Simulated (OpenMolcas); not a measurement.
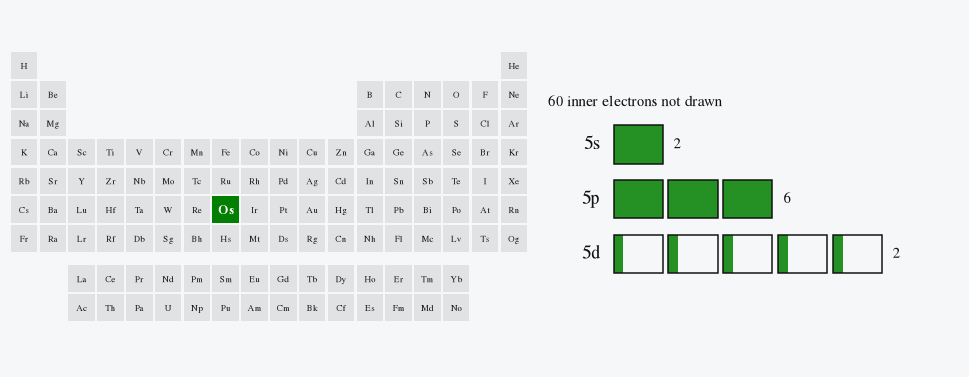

**Figure 1.** Left, the place of osmium in the periodic table; right, the outer shells of the leading configuration of the lowest level: a box for each of the 2l + 1 orbitals, shaded by the share of the shell that is filled, with the electron count at the right.

## Run report: Os⁶⁺ complex, multiconfigurational calculation

- system: Os⁶⁺ with 6 ligands (Cl; octahedron, 2.31 Å), with no charges around it.
- method: state-averaged SS-CASPT2, IPEA shift 0.25, imaginary shift 0.1 hartree, closed shells 5s 5p of the metal and the valence shells of the ligands correlated, active space 2 electrons in the shell 5d, basis ANO-RCC-VDZP on the metal and ANO-RCC-VDZP on the ligands, DKH2 scalar Hamiltonian, spin-orbit coupling by RASSI with atomic mean-field integrals (OpenMolcas)

### The input
```
&GATEWAY
Coord
7

Os 0.0 0.0 0.0
Cl 2.310000 0.000000 0.000000
Cl 0.000000 2.310000 0.000000
Cl -2.310000 0.000000 0.000000
Cl 0.000000 -2.310000 0.000000
Cl 0.000000 0.000000 2.310000
Cl 0.000000 0.000000 -2.310000
Basis=Os.ANO-RCC-VDZP,Cl.ANO-RCC-VDZP
Group=XYZ
NoMove
AngMom=0.0 0.0 0.0
AMFI
RICD
&SEWARD
&RASSCF
FileOrb=start.orb
Symmetry=1
Spin=3
nActEl=2 0 0
Inactive=42 46
Ras2=5 0
CIRoot=10 10 1
SDav=10
CIMx=300
Iter=150 100
PrWF=0.3
OrbListing=Nothing
MaxOrb=0
LevShft=1.0
>>> COPY $Project.JobIph JOB001
&RASSCF
FileOrb=start.orb
Symmetry=1
Spin=1
nActEl=2 0 0
Inactive=42 46
Ras2=5 0
CIRoot=15 15 1
SDav=15
CIMx=300
Iter=150 100
PrWF=0.3
OrbListing=Nothing
MaxOrb=0
LevShft=1.0
>>> COPY $Project.JobIph JOB002
&RASSI
NrOfJobIphs=2 10 15
1 2 3 4 5 6 7 8 9 10
1 2 3 4 5 6 7 8 9 10 11 12 13 14 15
IphNames
JOB001
JOB002
EJob
SpinOrbit
DIPRint=1.0
SOCoupling=1000.0
Subsets=2
Property=9
'ANGMOM' 1 'ANGMOM' 2 'ANGMOM' 3 'MLTPL  1' 1 'MLTPL  1' 2 'MLTPL  1' 3
'AMFI' 1 'AMFI' 2 'AMFI' 3
SOProperty=3
'ANGMOM' 1 'ANGMOM' 2 'ANGMOM' 3
>>> COPY JOB001 $Project.JobIph
&CASPT2
Multistate=10 1 2 3 4 5 6 7 8 9 10
NoMult
Frozen=29 31
IPEA=0.25
Imaginary=0.1
MaxIter=60
WThr=0.0 0.3 0.05
PrWF=0.5
NoMix
>>> COPY JOB002 $Project.JobIph
&CASPT2
Multistate=15 1 2 3 4 5 6 7 8 9 10 11 12 13 14 15
NoMult
Frozen=29 31
IPEA=0.25
Imaginary=0.1
MaxIter=60
WThr=0.0 0.3 0.05
PrWF=0.5
NoMix
```

The file start.orb holds starting orbitals from an earlier step. A driver script formed the levels outside the program, from RASSI's spin-orbit matrix and the CASPT2 energies (for multi-state variants, the effective Hamiltonian), averaged over the components of each term or state. The log and the time are those of the CASPT2 step.

Hardware: 1 thread of Intel Xeon @ 2.50GHz (Skylake/Cascade Lake), 16 GiB of memory available, shared host.

Run as:
```bash
OMP_NUM_THREADS=1 MOLCAS_MEM=2457 MOLCAS_PROJECT=a pymolcas a.inp > a.log  # once for each step of the input, in one work folder
```

### The program's output (extracts)
```
--- CASPT2 ---
Orbital specifications:
      -----------------------

      Symmetry species                           1   2
                                                ag  au
      Frozen orbitals                           29  31
      Inactive orbitals                         13  15
      Active orbitals                            5   0
      Secondary orbitals                        43  40
      Deleted orbitals                           0   0
      Number of basis functions                 90  86
Type of calculation                        SS-CASPT2
      Fock operator                              state-specific
      IPEA shift                                 0.25
      Real shift                                 0.00
      Imaginary shift                            0.10
      The input orbitals will be transformed to quasi-canonical
Reference energy:      -20003.1158159495
      E2 (Non-variational):      -1.4823354247
      Shift correction:          -0.0043878730
      E2 (Variational):          -1.4867232977
      Total energy:          -20004.6025392472
      Residual norm:              0.0000008994
      Reference weight:           0.58895
      Contributions to the CASPT2 correlation energy
      Active & Virtual Only:         -0.0023248115
      One Inactive Excited:          -0.1313496055
      Two Inactive Excited:          -1.3486610077
Reference energy:      -20003.1158159495
      E2 (Non-variational):      -1.4823474154
      Shift correction:          -0.0043884319
      E2 (Variational):          -1.4867358473
      Total energy:          -20004.6025517968
      Residual norm:              0.0000009064
      Reference weight:           0.58894
      Contributions to the CASPT2 correlation energy
      Active & Virtual Only:         -0.0023325059
      One Inactive Excited:          -0.1313515318
      Two Inactive Excited:          -1.3486633777
::    CASPT2 Root  1     Total energy: -20004.60253925
::    CASPT2 Root  2     Total energy: -20004.60255180
::    CASPT2 Root  3     Total energy: -20004.60301773
::    CASPT2 Root  4     Total energy: -20004.46871271
::    CASPT2 Root  5     Total energy: -20004.46881052
::    CASPT2 Root  6     Total energy: -20004.46872117
::    CASPT2 Root  7     Total energy: -20004.44810414
::    CASPT2 Root  8     Total energy: -20004.44810018
::    CASPT2 Root  9     Total energy: -20004.44807571
::    CASPT2 Root 10     Total energy: -20004.33098406
--- CASPT2 ---
Orbital specifications:
      -----------------------

      Symmetry species                           1   2
                                                ag  au
      Frozen orbitals                           29  31
      Inactive orbitals                         13  15
      Active orbitals                            5   0
      Secondary orbitals                        43  40
      Deleted orbitals                           0   0
      Number of basis functions                 90  86
Type of calculation                        SS-CASPT2
      Fock operator                              state-specific
      IPEA shift                                 0.25
      Real shift                                 0.00
      Imaginary shift                            0.10
      The input orbitals will be transformed to quasi-canonical
Reference energy:      -20003.0875502769
      E2 (Non-variational):      -1.4960501712
      Shift correction:          -0.0046571518
      E2 (Variational):          -1.5007073230
      Total energy:          -20004.5882575999
      Residual norm:              0.0000001088
      Reference weight:           0.58347
      Contributions to the CASPT2 correlation energy
      Active & Virtual Only:         -0.0039199242
      One Inactive Excited:          -0.1325855444
      Two Inactive Excited:          -1.3595447026
Reference energy:      -20003.0875502765
      E2 (Non-variational):      -1.4960606661
      Shift correction:          -0.0046583149
      E2 (Variational):          -1.5007189811
      Total energy:          -20004.5882692576
      Residual norm:              0.0000001089
      Reference weight:           0.58345
      Contributions to the CASPT2 correlation energy
      Active & Virtual Only:         -0.0039201490
      One Inactive Excited:          -0.1325873640
      Two Inactive Excited:          -1.3595531531
::    CASPT2 Root  1     Total energy: -20004.58825760
::    CASPT2 Root  2     Total energy: -20004.58826926
::    CASPT2 Root  3     Total energy: -20004.58812141
::    CASPT2 Root  4     Total energy: -20004.58913179
::    CASPT2 Root  5     Total energy: -20004.58913381
::    CASPT2 Root  6     Total energy: -20004.56129045
::    CASPT2 Root  7     Total energy: -20004.45817018
::    CASPT2 Root  8     Total energy: -20004.45887244
::    CASPT2 Root  9     Total energy: -20004.45865200
::    CASPT2 Root 10     Total energy: -20004.44765392
::    CASPT2 Root 11     Total energy: -20004.44835903
::    CASPT2 Root 12     Total energy: -20004.44821479
::    CASPT2 Root 13     Total energy: -20004.32442694
::    CASPT2 Root 14     Total energy: -20004.32488017
::    CASPT2 Root 15     Total energy: -20004.30212607
```

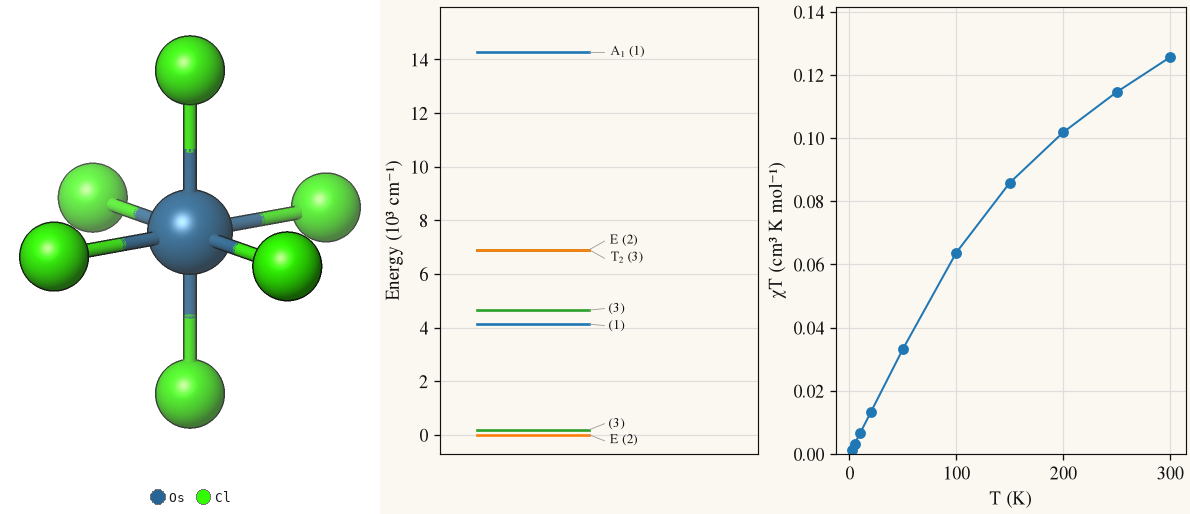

**Figure 2.** Os⁶⁺ (5d²) with 6 ligands, Cl⁻, at 2.31 Å (arrangement: octahedron, Oh), and its levels and susceptibility. Labels give the representation in O, Td, D4 or D3 as the site allows (double group for half-integer spin) where it could be assigned and, in brackets, the degeneracy; spin-free states, where drawn, share the zero of the spin-orbit levels. Powder susceptibility by Van Vleck's formula. The ground level is E, doubly degenerate, 85 % from states of spin multiplicity 3. Its principal g values are all close to zero. The next level lies at 195 cm⁻¹. χT is close to 0 cm³ K mol⁻¹ at 2 K and 0.126 at 300 K, an effective moment of 1.00 μB.

### Summary

- outcome: converged
- energy of the lowest spin-free term: −20004.60270 hartree
- energy of the lowest spin-orbit level: −20004.61788 hartree
- CASPT2 correlation energy: −1.4869 hartree
- largest spread among components of a term: 154.8 cm⁻¹
- lowest reference weight: 0.547
- wall time: 2.3 min
- peak memory: 0.6 GiB

### Notes

The components of ¹T2, which symmetry makes degenerate, are split by 155 cm⁻¹ in CASPT2, and those of 3 more by over 50 cm⁻¹. This is an artefact; the levels of such states rest on averages and are uncertain by about as much. To bear in mind: covalent bonds, ligand orbitals missing from the active space; distances are set from ionic radii, not optimised.
